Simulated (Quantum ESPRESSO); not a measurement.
# Band gap under strain: alpha-In₂Se₃ ferroelectric layer monolayer

Runs of an alpha-In₂Se₃ ferroelectric layer monolayer, by PBE in Quantum ESPRESSO; each point is a run of its own. Spin–orbit coupling is left out.

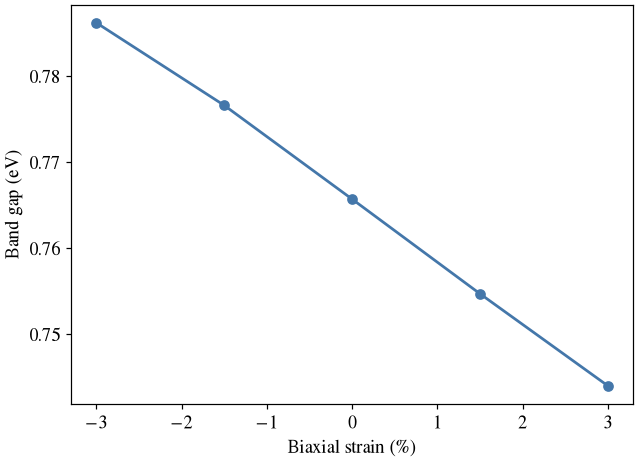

The gap is 0.77 eV in the starting cell, from which the strain counts, 0.79 eV at −3 % and 0.74 eV at +3 %. The gaps are taken between the mesh's k-points, so a finer mesh can make them a little smaller.

| Biaxial strain (%) | Band gap (eV) |
| --- | --- |
| −3 | 0.786 |
| −1.5 | 0.777 |
| 0 | 0.766 |
| 1.5 | 0.755 |
| 3 | 0.744 |

Values given without a source come from calculations.

Cost of the run (Quantum ESPRESSO, whole script of 5 runs, PBE, In2Se3, k-mesh 12×12×1, cutoff 40 Ry): 13 min of wall time on 4 MPI ranks of Arm Neoverse N1, shared host.

[This study's Quantum ESPRESSO runs used version 7.5.]
